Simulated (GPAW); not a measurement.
## Work function of OH/Al(111) at several levels

Wanted: work functions and dipole of OH/Al(111), with the cost of each level.

Calculated with GPAW 26.7.0; GPAW, PAW setups; slab in vacuum, relaxation, in the first sound run; inputs show where later runs differ.

## Step 1: Starting point

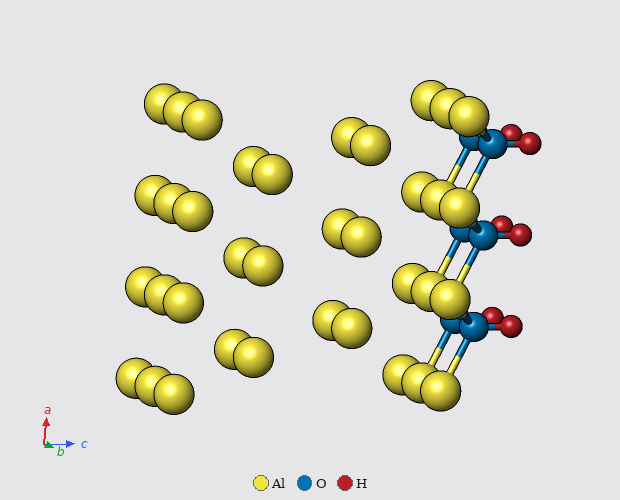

The cell as given, from the side, with the c axis across the page (aluminium yellow, oxygen blue, hydrogen red). 3×2×1 cells are drawn. Bonds to atoms that aren't drawn are left out. Some periodic images of atoms are drawn too.

The cell holds 6 atoms: 4 Al, 1 O and 1 H. Cell: a = 2.864 Å, b = 2.864 Å, c = 22.868 Å, α = 90.0°, β = 90.0°, γ = 60.0°. Vacuum lies along c.

## Step 2: Relaxing the atoms

Forces are removed first; all later runs use this geometry. The lowest 2 atoms are held at bulk positions and keep their forces.

File run.py:

```python
import json
import numpy as np
from ase import Atoms
from ase.constraints import FixAtoms
from ase.optimize import BFGS
from gpaw import GPAW, PW

slab = Atoms(
    ['Al', 'Al', 'Al', 'Al', 'O', 'H'],
    positions=[
        [0.00000, 0.00000, 7.00000],
        [1.43189, 0.82670, 9.33827],
        [2.86378, 1.65341, 11.67654],
        [0.00000, 0.00000, 14.01481],
        [2.86378, 1.65341, 14.88839],
        [2.86378, 1.65341, 15.86839]],
    cell=[[2.86378, 0.0, 0.0], [1.43189, 2.48011, 0.0], [0.0, 0.0, 22.86839]],
    pbc=[True, True, False])

slab.calc = GPAW(mode=PW(500), xc='PBE', kpts={'size': (13, 13, 1), 'gamma': True},
                 occupations={'name': 'fermi-dirac', 'width': 0.1}, nbands='200%',
                 convergence={'density': 1e-05}, maxiter=200,
                 poissonsolver={'dipolelayer': 'xy'},
                 symmetry={'tolerance': 1e-3, 'extra_ids': [1, 1, 0, 0, 0, 0]}, txt='slab.txt')
result = {}
slab.set_constraint(FixAtoms([0, 1]))
path = []
opt = BFGS(slab, maxstep=0.2)
opt.attach(lambda: path.append((slab.get_potential_energy(), slab.positions.tolist(), slab.get_forces().tolist())))
result['relaxed'] = bool(opt.run(fmax=0.03, steps=40))
result['path'] = path
energy = slab.get_potential_energy()
fermi = slab.calc.get_fermi_level()
v = slab.calc.get_electrostatic_potential().mean((0, 1)) - fermi
n = slab.calc.get_pseudo_density().mean((0, 1))
L = slab.cell[2, 2]
z = np.arange(len(v)) * L / len(v)
low, high = slab.positions[:, 2].min(), slab.positions[:, 2].max()
below, above = np.interp([low - 4.8, high + 4.8], z, v)
slopes = [np.interp(x, z, np.gradient(v, z)) for x in (low - 4.8, high + 4.8)]
eps = np.array([[slab.calc.get_eigenvalues(k, s) for k in range(len(slab.calc.get_ibz_k_points()))]
                for s in range(slab.calc.get_number_of_spins())]) - fermi
top, bottom = eps[eps < 0].max(), eps[eps > 0].min()
dipole = slab.get_dipole_moment()[2]
print(f'energy {energy:.4f} eV, Fermi level {fermi:.4f} eV, dipole {dipole:.5f} e A')
print(f'potential 4.8 A off the faces, from the Fermi level: lower {below:.4f} eV, upper {above:.4f} eV')
print(f'slope of the potential there: lower {slopes[0]:.5f}, upper {slopes[1]:.5f} eV/A')
print(f'nearest levels on the mesh: {top:.4f} and {bottom:.4f} eV')
print('magnetic moment', round(slab.get_magnetic_moment(), 3))
result.update(energy=energy, fermi=fermi, dipole=dipole, below=below, above=above, slopes=slopes, edges=[top, bottom],
              z=z.tolist(), v=v.tolist(), n=n.tolist(), positions=slab.positions.tolist(),
              forces=slab.get_forces(apply_constraint=False).tolist(), moments=slab.get_magnetic_moments().tolist())
json.dump(result, open('result.json', 'w'))
```

Command:

```bash
OMP_NUM_THREADS=1 OPENBLAS_NUM_THREADS=1 python run.py
```

What it wrote:

```text
Step          Energy          fmax
BFGS:    0      -24.793892        4.360873
BFGS:    1      -25.137361        3.091959
BFGS:    2      -25.501342        0.649760
BFGS:    3      -25.508777        0.570033
BFGS:    4      -25.539402        0.135730
BFGS:    5      -25.539884        0.064626
BFGS:    6      -25.540138        0.067334
BFGS:    7      -25.541149        0.097014
BFGS:    8      -25.542879        0.128912
BFGS:    9      -25.545712        0.176375
BFGS:   10      -25.549326        0.129824
BFGS:   11      -25.544822        0.061060
BFGS:   12      -25.554725        0.028949
energy -25.5238 eV, Fermi level 1.7713 eV, dipole 0.06374 e A
potential 4.8 A off the faces, from the Fermi level: lower 4.1433 eV, upper 2.4955 eV
slope of the potential there: lower -0.00232, upper 0.00572 eV/A
nearest levels on the mesh: -0.0030 and 0.0151 eV
magnetic moment 0.0
```

Elapsed: 8.2 min, on 1 thread of Arm Neoverse V1, shared host; peak memory 0.22 GiB.

The steps of the relaxation:

| step | energy less that of the first step (eV) | largest force (eV/Å) |
| --- | --- | --- |
| 1 | 0.0000 | 4.3609 |
| 2 | -0.3419 | 3.0920 |
| 3 | -0.7050 | 0.6498 |
| 4 | -0.7125 | 0.5700 |
| 5 | -0.7442 | 0.1357 |
| 6 | -0.7448 | 0.0646 |
| 7 | -0.7451 | 0.0673 |
| 8 | -0.7463 | 0.0970 |
| 9 | -0.7481 | 0.1289 |
| 10 | -0.7512 | 0.1764 |
| 11 | -0.7554 | 0.1298 |
| 12 | -0.7552 | 0.0611 |
| 13 | -0.7631 | 0.0289 |

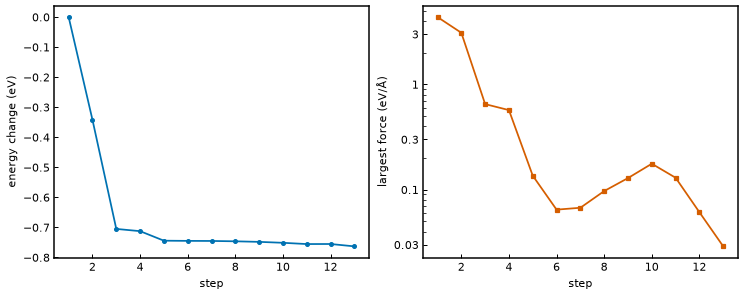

Energy and largest force along the relaxation.

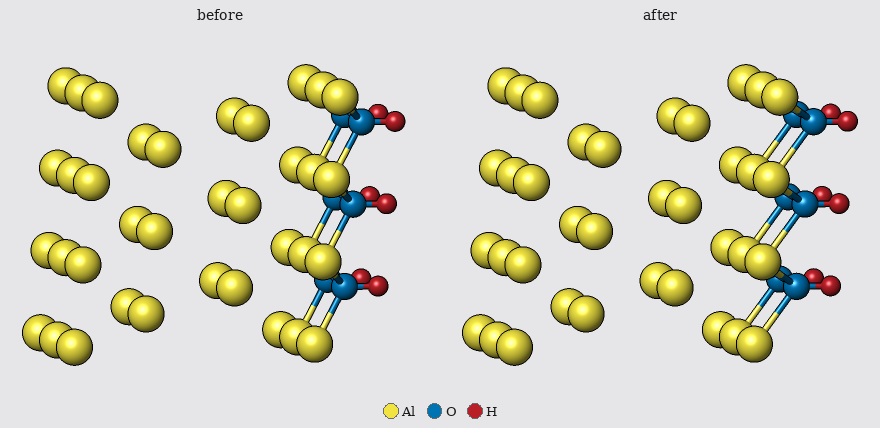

Before and after, at one scale. Bonds to atoms that aren't drawn are left out.

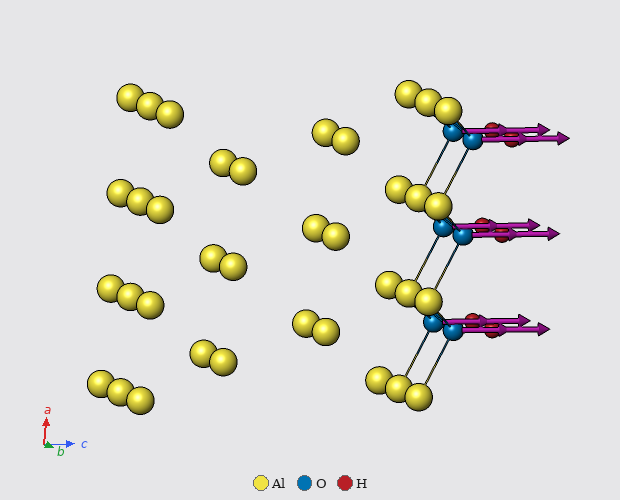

Displacements in the relaxation, exaggerated; the longest in the cell stands for 0.37 Å. Bonds to atoms that aren't drawn are left out. 3×2×1 cells are drawn. Some periodic images of atoms are drawn too.

The atoms that moved most (Å):

| atom | dx | dy | dz | length |
| --- | --- | --- | --- | --- |
| H6 | 0.000 | 0.000 | 0.367 | 0.367 |
| O5 | 0.000 | 0.000 | 0.350 | 0.350 |
| Al3 | 0.000 | 0.000 | 0.015 | 0.015 |
| Al4 | 0.000 | 0.000 | -0.007 | 0.007 |

The relaxed structure:

```xyz
6
Lattice="2.8638 0.0000 0.0000 1.4319 2.4801 0.0000 0.0000 0.0000 22.8684" Properties=species:S:1:pos:R:3
Al    0.0000    0.0000    7.0000
Al    1.4319    0.8267    9.3383
Al    2.8638    1.6534   11.6911
Al    0.0000    0.0000   14.0076
O     2.8638    1.6534   15.2386
H     2.8638    1.6534   16.2350
```

Numbers from this step:

```
dipole along the normal                    : 0.06374 e·Å
levels nearest the Fermi level on the mesh : -0.003013, 0.01512 eV from the Fermi level
upper work function                        : 2.496 eV
lower work function                        : 4.143 eV
```

The electrostatic potential energy of an electron (without an applied field's), less the Fermi level, planar mean oscillates, so the rows of the table below give means over windows of 1 Å about each position, cut where the curve ends. Its maxima inside the range that stand out by 2 % of the span (Å: eV): 0.5: 4.15, 8.2: -0.476, 10.5: -0.383, 12.9: -0.471, 14.8: -7.25, 15.9: -1.16. Its minima: 7.0: -15.8, 9.3: -15.9, 11.7: -15.9, 14.0: -17.1, 15.2: -13.3, 16.2: -2.28.

The electrostatic potential energy of an electron (without an applied field's), less the Fermi level, planar mean by z; means over each step:

| z (Å) | electrostatic potential energy of an electron (without an applied field's), less the Fermi level, planar mean (eV) |
| --- | --- |
| 0 | 3.83 |
| 1 | 4.14 |
| 2 | 4.14 |
| 3 | 4.14 |
| 4 | 4.10 |
| 5 | 3.66 |
| 6 | -0.848 |
| 7 | -12.6 |
| 8 | -2.33 |
| 9 | -10.4 |
| 10 | -5.76 |
| 11 | -5.34 |
| 12 | -10.8 |
| 13 | -2.35 |
| 14 | -13.8 |
| 15 | -9.77 |
| 16 | -2.34 |
| 17 | 0.700 |
| 18 | 2.05 |
| 19 | 2.39 |
| 20 | 2.48 |
| 21 | 2.49 |
| 22 | 2.50 |

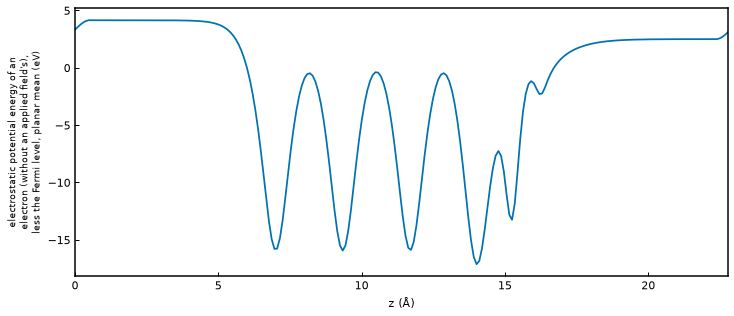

Electrostatic potential energy of an electron (without an applied field's), less the Fermi level, planar mean, plotted against z.

Pseudo valence density, planar mean against z:

| z (Å) | pseudo valence density, planar mean (e/Å³) |
| --- | --- |
| 2 | 7.2e-6 |
| 4 | 0.00104 |
| 6 | 0.106 |
| 8 | 0.178 |
| 10 | 0.194 |
| 12 | 0.182 |
| 14 | 0.142 |
| 16 | 0.251 |
| 18 | 0.00416 |
| 20 | 2.9e-4 |
| 22 | 1.3e-5 |

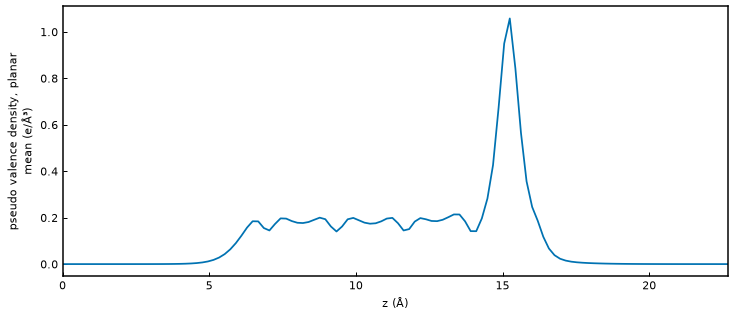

Pseudo valence density, planar mean against z.

The relaxation lowered the energy of the cell by 0.763 eV (energies extrapolated to zero smearing; the optimiser's log prints free energies). The largest force left on a free atom is 0.029 eV/Å.

## Step 3: Plane waves, PBE

With the geometry fixed, the planar mean of the potential gives the vacuum level on each side.

This step: GPAW, PAW setups; slab in vacuum (GPAW 26.7.0).

Changes to run.py since step 2:

```diff
@@ -3,4 +3,2 @@
 from ase import Atoms
-from ase.constraints import FixAtoms
-from ase.optimize import BFGS
 from gpaw import GPAW, PW
@@ -12,6 +10,6 @@
         [1.43189, 0.82670, 9.33827],
-        [2.86378, 1.65341, 11.67654],
-        [0.00000, 0.00000, 14.01481],
-        [2.86378, 1.65341, 14.88839],
-        [2.86378, 1.65341, 15.86839]],
+        [2.86378, 1.65341, 11.69108],
+        [-0.00000, 0.00000, 14.00762],
+        [2.86378, 1.65341, 15.23855],
+        [2.86378, 1.65341, 16.23496]],
     cell=[[2.86378, 0.0, 0.0], [1.43189, 2.48011, 0.0], [0.0, 0.0, 22.86839]],
@@ -23,10 +21,4 @@
                  poissonsolver={'dipolelayer': 'xy'},
-                 symmetry={'tolerance': 1e-3, 'extra_ids': [1, 1, 0, 0, 0, 0]}, txt='slab.txt')
+                 symmetry={'tolerance': 1e-3}, txt='slab.txt')
 result = {}
-slab.set_constraint(FixAtoms([0, 1]))
-path = []
-opt = BFGS(slab, maxstep=0.2)
-opt.attach(lambda: path.append((slab.get_potential_energy(), slab.positions.tolist(), slab.get_forces().tolist())))
-result['relaxed'] = bool(opt.run(fmax=0.03, steps=40))
-result['path'] = path
 energy = slab.get_potential_energy()
```

What it wrote:

```text
energy -25.5238 eV, Fermi level 1.7713 eV, dipole 0.06374 e A
potential 4.8 A off the faces, from the Fermi level: lower 4.1433 eV, upper 2.4954 eV
slope of the potential there: lower -0.00232, upper 0.00573 eV/A
nearest levels on the mesh: -0.0030 and 0.0151 eV
magnetic moment 0.0
```

It took 48 s on 1 thread; peak memory 0.21 GiB.

Numbers from this step:

```
levels nearest the Fermi level on the mesh : -0.003012, 0.01512 eV from the Fermi level
upper work function                        : 2.495 eV
```

The electrostatic potential energy of an electron (without an applied field's), less the Fermi level, planar mean oscillates, so the rows of the table below give means over windows of 2 Å about each position, cut where the curve ends. Its maxima inside the range that stand out by 2 % of the span (Å: eV): 0.5: 4.15, 8.2: -0.476, 10.5: -0.383, 12.9: -0.471, 14.8: -7.25, 15.9: -1.16. Its minima: 7.0: -15.8, 9.3: -15.9, 11.7: -15.9, 14.0: -17.1, 15.2: -13.3, 16.2: -2.28.

The electrostatic potential energy of an electron (without an applied field's), less the Fermi level, planar mean by z; means over each step:

| z (Å) | electrostatic potential energy of an electron (without an applied field's), less the Fermi level, planar mean (eV) |
| --- | --- |
| 0 | 3.99 |
| 2 | 4.14 |
| 4 | 4.07 |
| 6 | -2.72 |
| 8 | -5.89 |
| 10 | -6.92 |
| 12 | -7.90 |
| 14 | -9.90 |
| 16 | -3.96 |
| 18 | 1.94 |
| 20 | 2.47 |
| 22 | 2.55 |

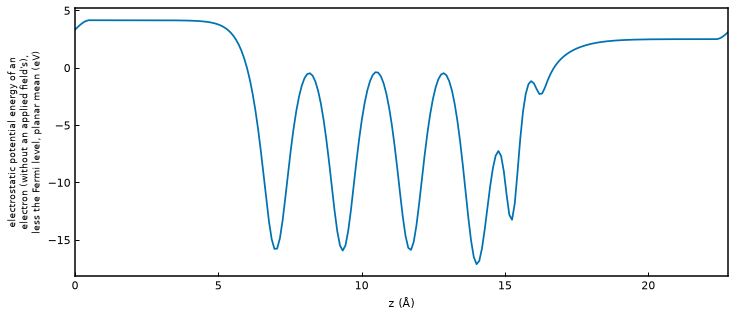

Electrostatic potential energy of an electron (without an applied field's), less the Fermi level, planar mean, plotted against z.

Pseudo valence density, planar mean against z:

| z (Å) | pseudo valence density, planar mean (e/Å³) |
| --- | --- |
| 3 | 8.7e-5 |
| 4 | 0.00104 |
| 5 | 0.0129 |
| 6 | 0.106 |
| 7 | 0.148 |
| 8 | 0.178 |
| 9 | 0.186 |
| 10 | 0.194 |
| 11 | 0.193 |
| 12 | 0.182 |
| 13 | 0.193 |
| 14 | 0.142 |
| 15 | 0.870 |
| 16 | 0.251 |
| 17 | 0.0214 |
| 18 | 0.00416 |
| 19 | 0.00117 |
| 20 | 2.9e-4 |
| 21 | 6.4e-5 |

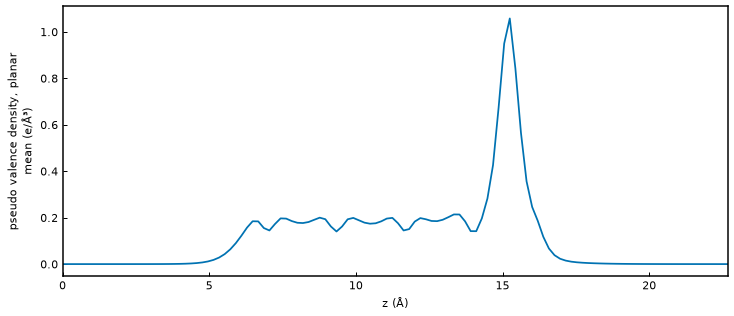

Pseudo valence density, planar mean, plotted against z.

Force by atom:

| atom | x (eV/Å) | y (eV/Å) | z (eV/Å) | size |
| --- | --- | --- | --- | --- |
| Al1 | 0.0000 | 0.0000 | -0.0665 | 0.0665 |
| Al2 | 0.0000 | 0.0000 | 0.0983 | 0.0983 |
| Al3 | 0.0000 | 0.0000 | -0.0030 | 0.0030 |
| Al4 | 0.0000 | 0.0000 | 0.0048 | 0.0048 |
| O5 | 0.0000 | 0.0000 | -0.0289 | 0.0289 |
| H6 | 0.0000 | 0.0000 | -0.0198 | 0.0198 |

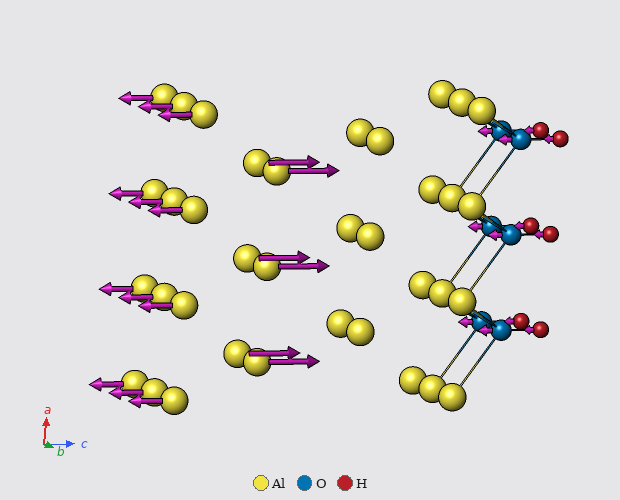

Force as arrows, the longest 0.0983 eV/Å. Bonds to atoms that aren't drawn are left out. 3×2×1 cells are drawn. Some periodic images of atoms are drawn too.

The potential is flat to 0.006 eV/Å where it is read, so the vacuum is wide enough.

## Step 4: Self-consistent run: xc = "LDA"

The same geometry under LDA, to see how far the functional moves the levels against the vacuum.

Changes to run.py since step 3:

```diff
@@ -17,3 +17,3 @@
 
-slab.calc = GPAW(mode=PW(500), xc='PBE', kpts={'size': (13, 13, 1), 'gamma': True},
+slab.calc = GPAW(mode=PW(500), xc='LDA', kpts={'size': (13, 13, 1), 'gamma': True},
                  occupations={'name': 'fermi-dirac', 'width': 0.1}, nbands='200%',
```

What it wrote:

```text
energy -28.2041 eV, Fermi level 1.5555 eV, dipole 0.06067 e A
potential 4.8 A off the faces, from the Fermi level: lower 4.3103 eV, upper 2.7411 eV
slope of the potential there: lower -0.00225, upper 0.00396 eV/A
nearest levels on the mesh: -0.1250 and 0.0050 eV
magnetic moment 0.0
```

The job ended after 42 s (1 thread; peak memory 0.21 GiB).

Numbers from this step:

- dipole along the normal: 0.06067 e·Å
- levels nearest the Fermi level on the mesh: -0.1250, 0.004971 eV from the Fermi level
- upper work function: 2.741 eV
- lower work function: 4.310 eV

The electrostatic potential energy of an electron (without an applied field's), less the Fermi level, planar mean oscillates, so the rows of the table below give means over windows of 2 Å about each position, cut where the curve ends. Its maxima inside the range that stand out by 2 % of the span (Å: eV): 0.5: 4.31, 8.2: -0.309, 10.5: -0.221, 12.9: -0.300, 14.8: -6.95, 15.9: -0.905. Its minima: 7.0: -15.6, 9.3: -15.7, 11.7: -15.7, 14.0: -16.8, 15.2: -13.0, 16.2: -2.05.

The electrostatic potential energy of an electron (without an applied field's), less the Fermi level, planar mean by z; means over each step:

| z (Å) | electrostatic potential energy of an electron (without an applied field's), less the Fermi level, planar mean (eV) |
| --- | --- |
| 0 | 4.16 |
| 2 | 4.31 |
| 4 | 4.23 |
| 6 | -2.56 |
| 8 | -5.69 |
| 10 | -6.72 |
| 12 | -7.69 |
| 14 | -9.62 |
| 16 | -3.70 |
| 18 | 2.22 |
| 20 | 2.72 |
| 22 | 2.79 |

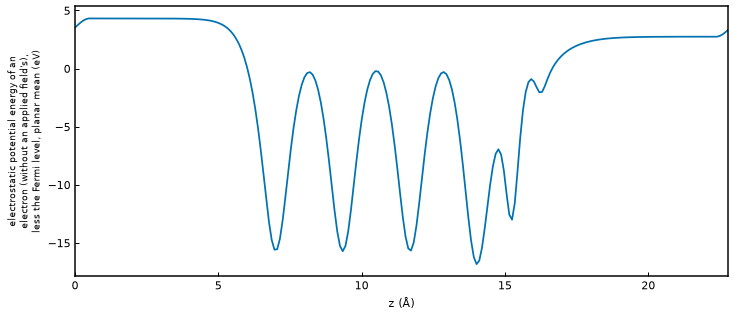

Electrostatic potential energy of an electron (without an applied field's), less the Fermi level, planar mean, plotted against z.

The pseudo valence density, planar mean by z:

| z (Å) | pseudo valence density, planar mean (e/Å³) |
| --- | --- |
| 2 | 6.9e-6 |
| 4 | 0.00108 |
| 6 | 0.105 |
| 8 | 0.176 |
| 10 | 0.194 |
| 12 | 0.183 |
| 14 | 0.142 |
| 16 | 0.250 |
| 18 | 0.00423 |
| 20 | 2.5e-4 |
| 22 | 9.1e-6 |

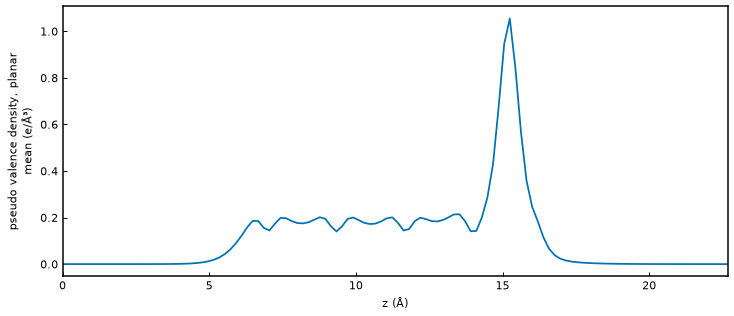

Pseudo valence density, planar mean, plotted against z.

Force by atom:

| atom | x (eV/Å) | y (eV/Å) | z (eV/Å) | size |
| --- | --- | --- | --- | --- |
| Al1 | 0.000 | 0.000 | 0.078 | 0.078 |
| Al2 | 0.000 | 0.000 | 0.092 | 0.092 |
| Al3 | 0.000 | 0.000 | 0.012 | 0.012 |
| Al4 | 0.000 | 0.000 | 0.360 | 0.360 |
| O5 | 0.000 | 0.000 | -0.658 | 0.658 |
| H6 | 0.000 | 0.000 | 0.109 | 0.109 |

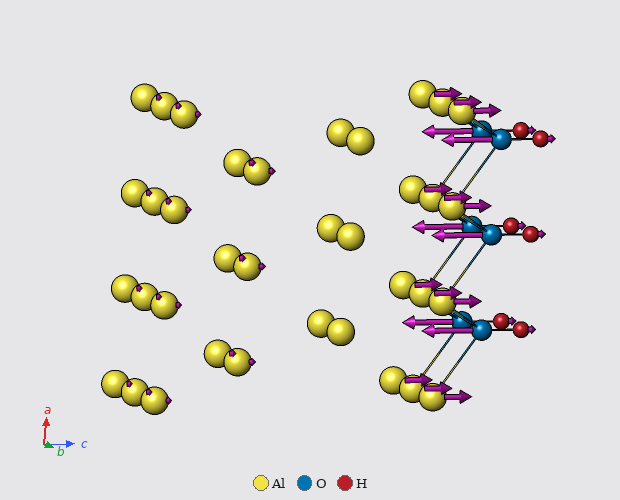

Force as arrows, the longest 0.658 eV/Å. Bonds to atoms that aren't drawn are left out. 3×2×1 cells are drawn. Some periodic images of atoms are drawn too.

The upper face's work function is 2.741 eV, against 2.495 eV in the first plane-wave PBE run at this geometry.

[end of part 1 of 2]

[Logs are printed without paths, hosts, clocks, repeated set-up lines and the standing remarks that a program may print on its own settings, such as how far it seeks lower states.]

[Hosts, paths, dates, database ids (printed as entryN), source tags and the programs' standing remarks are cut or masked in the printed files.]
